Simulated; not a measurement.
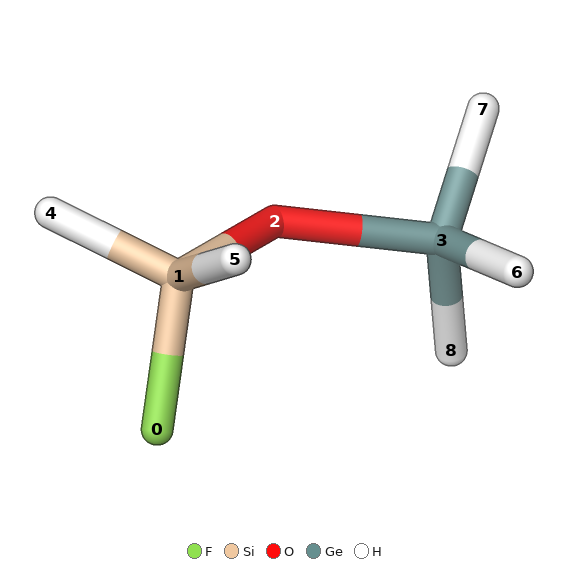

The structure as it stands in the input. Atoms are numbered from 0, in the order of the input.

The calculation was set up as follows.

```yaml
crystal:
  periodic: [false, false, false]
  atoms:
    - {symbol: F, position_ang: [-2.030889, 0.949865, 0.787826]}
    - {symbol: Si, position_ang: [-0.668560, 1.387972, 0.075635]}
    - {symbol: O, position_ang: [0.001018, 0.127523, -0.678120]}
    - {symbol: Ge, position_ang: [0.749626, -1.415518, -0.192254]}
    - {symbol: H, position_ang: [-1.003314, 2.415151, -0.932022]}
    - {symbol: H, position_ang: [0.211849, 1.900900, 1.153445]}
    - {symbol: H, position_ang: [1.349133, -1.233352, 1.211598]}
    - {symbol: H, position_ang: [1.829867, -1.694706, -1.242081]}
    - {symbol: H, position_ang: [-0.350131, -2.484135, -0.201126]}
basis:
  gaussian: {orbitals: "6-31G*"}
hamiltonian: {xc: {name: r2SCAN}, dispersion: d3bjatm}
md: {timestep: 0.5 fs, n_steps: 50, ensemble: nvt_nose_hoover, temperature: 300, initial_velocities: maxwell_boltzmann, seed: 882}
```

Command:

```sh
dft run in.yaml --threads 4 --pin off --events-out ev --progress --plain --max-ram 10444MiB
```

Result (its end):

```
mean field -69232.43837947 eV, -2544.2451830134 hartree, gradient 1.5e-5 eV, S^2 0.000000; 0 other end points of the search recorded, 0 dependent functions left out
the calculation of the forces begins
reference -69232.43839277 eV, -2544.2451835022 hartree; 34, 34 occupied and 60, 60 virtual orbitals, 1056 factors
md step    49: t =    24.50 fs  T =   222.5 K  F+E_penalty+E_count = -69232.48367525 eV  E_kin = 0.201334 eV  conserved = -69232.28461640 eV  (29 SCF iters)
these checks for a lower state are left out or cut short: starts, cluster_reference, orbital_swaps, neighbouring_geometries, increment
1056 factors; their error is unknown
mean field -69232.43312534 eV, -2544.2449899274 hartree, gradient 1.5e-5 eV, S^2 0.000000; 0 other end points of the search recorded, 0 dependent functions left out
the calculation of the forces begins
reference -69232.43313864 eV, -2544.2449904164 hartree; 34, 34 occupied and 60, 60 virtual orbitals, 1056 factors
1056 factors; their error is unknown
mean field -69232.43312534 eV, -2544.2449899274 hartree, gradient 1.5e-5 eV, S^2 0.000000; 1 other end points of the search recorded, 0 dependent functions left out
the calculation of the forces begins
reference -69232.43313864 eV, -2544.2449904164 hartree; 34, 34 occupied and 60, 60 virtual orbitals, 1056 factors
md step    50: t =    25.00 fs  T =   216.8 K  F+E_penalty+E_count = -69232.47841340 eV  E_kin = 0.196200 eV  conserved = -69232.28458192 eV  (26 SCF iters)
Total energy: -69232.47842671 eV, -2544.2466547221 hartree
Atom 0 at    -1.975605     0.806271     0.852714 Å, force     1.003624     0.303210    -0.509722 eV/Å
Atom 1 at    -0.697081     1.432601     0.021225 Å, force    -0.743539     0.131085     0.568043 eV/Å
Atom 2 at     0.190008     0.264864    -0.698353 Å, force     0.216094    -0.912386     0.267451 eV/Å
Atom 3 at     0.712704    -1.425603    -0.180287 Å, force    -0.043625     0.325814    -0.573687 eV/Å
Atom 4 at    -1.268918     2.319396    -1.032259 Å, force     0.099493    -0.160270     0.041817 eV/Å
Atom 5 at     0.121271     2.262445     0.984004 Å, force    -0.216704    -0.384935    -0.177966 eV/Å
Atom 6 at     1.292795    -1.372411     1.241556 Å, force    -0.015227     0.103059     0.059302 eV/Å
Atom 7 at     1.804362    -1.905063    -1.202029 Å, force    -0.375897     0.346410     0.304816 eV/Å
Atom 8 at    -0.498689    -2.390763    -0.249590 Å, force     0.075781     0.248011     0.019945 eV/Å
Dipole moment:     0.292058    -0.255163     0.020475 e Å
```

Self-consistency was reached.

Cost: a run of the calculation behind this (9 atoms in its input) needed 99 s (wall time) on 4 threads of Arm Neoverse V2. The host was shared, and the program was a development build.
